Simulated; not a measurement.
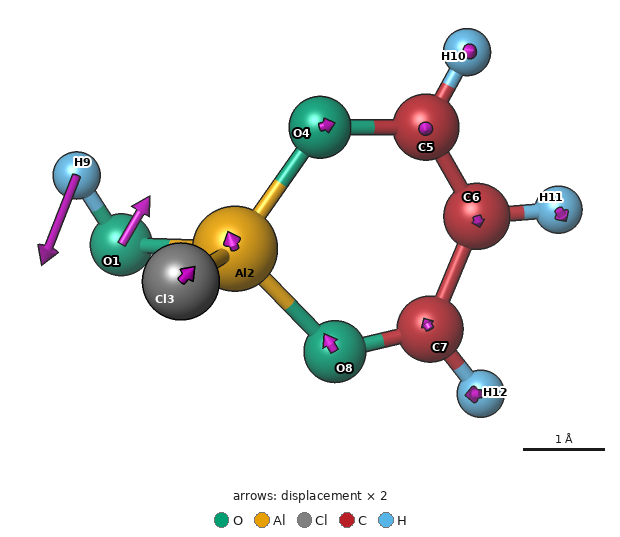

A relaxation of C3H4AlClO3 (coarse preliminary run). The starting structure is drawn; purple arrows show the displacements, 2 times their true length. The two geometries are superimposed by the best rigid fit.

A ball-and-stick model, seen at a tilt.

The start comes from a force field.

Level of theory: RKS PBE-D4/def2-SVP.

The input:
```yaml
crystal:
  periodic: [false, false, false]
  atoms:
    - {symbol: O, position_ang: [-1.701400, -0.635800, 2.163400]}
    - {symbol: Al, position_ang: [-0.233600, 0.109900, 1.402800]}
    - {symbol: Cl, position_ang: [0.968000, 1.161400, 2.897100]}
    - {symbol: O, position_ang: [-0.578000, 1.240800, 0.000500]}
    - {symbol: C, position_ang: [-0.226400, 0.938800, -1.316200]}
    - {symbol: C, position_ang: [0.501500, -0.116900, -1.638100]}
    - {symbol: C, position_ang: [1.000000, -1.185200, -0.693000]}
    - {symbol: O, position_ang: [0.782700, -1.184700, 0.543800]}
    - {symbol: H, position_ang: [-2.266400, 0.216200, 2.485800]}
    - {symbol: H, position_ang: [-0.505500, 1.641600, -2.056900]}
    - {symbol: H, position_ang: [0.763100, -0.250400, -2.657300]}
    - {symbol: H, position_ang: [1.573000, -1.990800, -1.098100]}
basis:
  gaussian: {orbitals: def2-SVP}
hamiltonian: {xc: pbe, dispersion: d4}
relax: {f_tol: 0.03, max_steps: 200}
```

Run as
```bash
dft run in.yaml --threads 4 --pin off --events-out ev --progress --plain --max-ram 11315MiB
```

Atoms of which element are displaced furthest, and by how much?

Hydrogen: up to 0.62 Å, against 0.36 Å for oxygen.

What did the optimiser do to the structure, and how much energy did it gain?

The energy falls by 106.6 kJ/mol in 12 accepted moves (14 points after the start). Largest force component: 5.8 eV/Å at the start, 0.0035 eV/Å at the end. The line search rejected the trial steps at points 6, 8 of the run, counted from 0. H9 moves most after the best rigid fit: 0.62 Å. By element the largest moves are H 0.62 Å, O 0.36 Å, Al 0.14 Å, Cl 0.14 Å, C 0.09 Å. Among the contacts that change: O4–C5 1.396 → 1.283 Å, C6–C7 1.511 → 1.405 Å, O1–H9 1.072 → 0.968 Å, O1–Al2 1.814 → 1.714 Å. Among the angles between lasting bonds that change: Al2–O1–H9 103.1° → 122.9°, O1–Al2–Cl3 110.8° → 121.9°, O1–Al2–O4 115.0° → 108.7°. Among other motions, torsion angles change about O1–Al2 by about 65°. The run took 32 s on 4 threads of Arm Neoverse V2 (shared host).
